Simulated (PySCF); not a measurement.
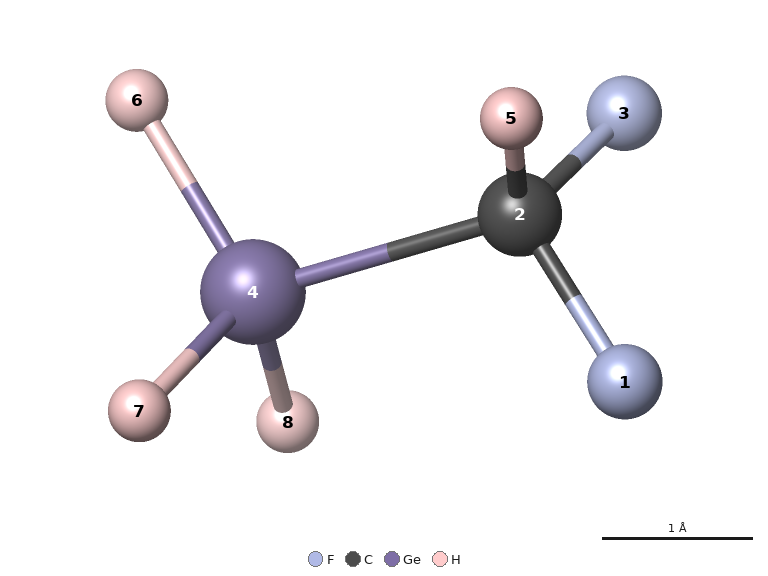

Atoms carry their numbers in the input. Computed geometry: PBE0-D3(BJ)/def2-SVP optimisation. No frequency run is at hand to confirm it as a minimum.

List the bonds and their lengths.

| bond | length (Å) |
| --- | --- |
| F1–C2 | 1.356 |
| C2–F3 | 1.356 |
| C2–Ge4 | 1.989 |
| C2–H5 | 1.106 |
| Ge4–H6 | 1.537 |
| Ge4–H7 | 1.537 |
| Ge4–H8 | 1.534 |

Cost: the PBE0-D3(BJ)/def2-SVP geometry optimisation behind this (8 atoms in its input) needed 19 s of wall time on one thread of Arm Neoverse V2, with a peak memory of 0.39 GiB. The host was shared with other jobs, which can slow a run.
